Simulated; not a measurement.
# Amorphous SiO₁.₈: density of states

Amorphous SiO₁.₈. The cell has 101 atoms. It was melted and quenched with a classical force field, then relaxed with the functional used here. Calculated with the PBE functional (a plane-wave cutoff of 420 eV and the Γ point alone). The curves show what each element contributes.

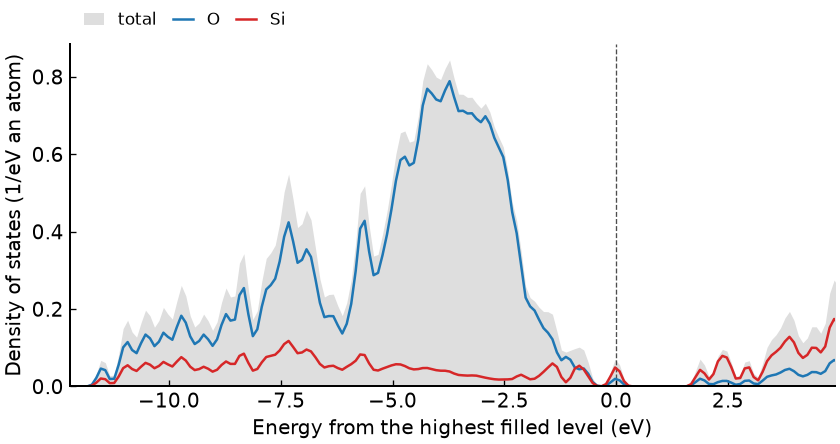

The gap between the highest filled and the lowest empty level is 1.9 eV. Only the Γ point was run; other k-points may narrow this a little. The uppermost 1.5 eV of filled states are mostly O p (about 55 %), then Si s (20 %) and Si p (20 %). Above the gap the curves fall short of the total, since atomic orbitals describe the empty states only in part. Gaps from PBE are as a rule too small. Another cell of the same composition would give somewhat different levels, above all at the edges of the gap, where single levels can stand apart from the rest.

Measured cost: 24 s on 4 threads of Arm Neoverse V2, shared host (SCF and DOS, PBE, Si36O65, 101 atoms, k-mesh 1×1×1, cutoff 420 eV).
